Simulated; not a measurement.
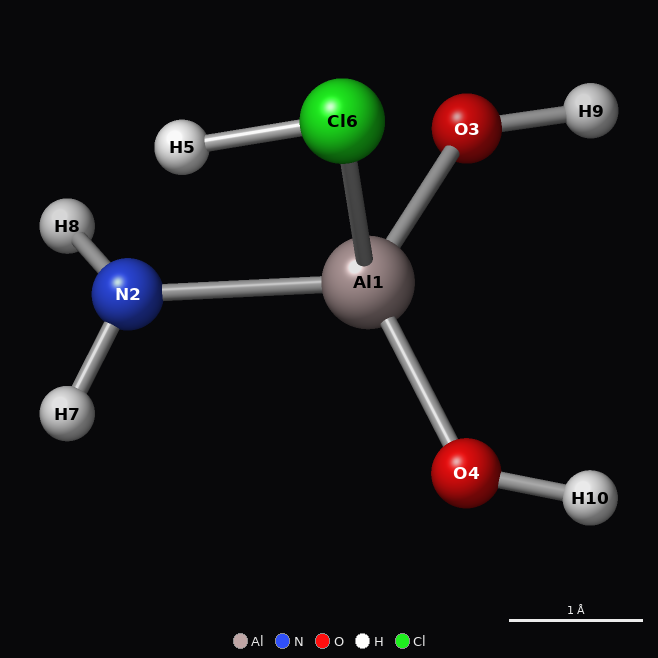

The picture comes from a calculation with the program.

Geometry: start.

What are the angles N2–Al1–O3, N2–Al1–Cl6, O3–Al1–O4, O3–Al1–Cl6, Al1–N2–H7, Al1–O3–H9, Al1–Cl6–H5?

| angle | degrees |
| --- | --- |
| N2–Al1–O3 | 114.7 |
| N2–Al1–Cl6 | 90.9 |
| O3–Al1–O4 | 124.9 |
| O3–Al1–Cl6 | 101.1 |
| Al1–N2–H7 | 118.9 |
| Al1–O3–H9 | 127.5 |
| Al1–Cl6–H5 | 76.9 |

Run time: the PBE0-D4/def2-SVP run behind this (10 atoms in its input) took 57 s of wall time on 4 threads of Arm Neoverse V1. The host was shared with other jobs. The program was a development build.
